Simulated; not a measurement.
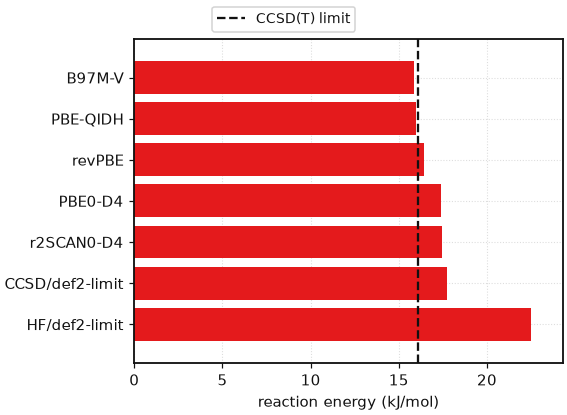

Electronic reaction energy of TiClF₃ ([F][Ti]([F])([F])[Cl]) + ZnBrF ([F][Zn][Br]) → TiBrF₃ ([F][Ti]([F])([F])[Br]) + ZnClF ([F][Zn][Cl]) (SMILES in brackets) at several levels (functionals in def2-TZVPP unless a basis is named), isolated molecules at PBE0-D4 triple-zeta geometries, minima by their frequencies, no zero-point or thermal terms. The line is frozen-core CCSD(T) at the basis limit (MP2 extrapolated from triple and quadruple zeta, plus CCSD(T) less MP2 in a smaller set). Choice of cores on heavy atoms: Zn/Cu 3s3p. PBE-QIDH holds a correlation term that converges slowly with the basis, so part of the distance to the limit is basis error. No dispersion term is added to PBE-QIDH and revPBE.

Which level comes closest to the line (CCSD(T) limit), and which misses most?

Answer. Closest PBE-QIDH (16.0 kJ/mol), against 16.1 kJ/mol; farthest HF/def2-limit (22.5 kJ/mol).

Give the values.

Answer.
| level | kJ/mol | less CCSD(T) limit |
| --- | --- | --- |
| B97M-V | 15.9 | −0.2 |
| PBE-QIDH | 16.0 | −0.1 |
| revPBE | 16.4 | 0.4 |
| PBE0-D4 | 17.4 | 1.3 |
| r2SCAN0-D4 | 17.5 | 1.4 |
| CCSD/def2-limit | 17.7 | 1.6 |
| HF/def2-limit | 22.5 | 6.4 |
| CCSD(T) limit | 16.1 | 0.0 |

Note: no scalar relativity up to krypton; outer-core shells are correlated without core-valence functions, which makes the correlated values less sure.
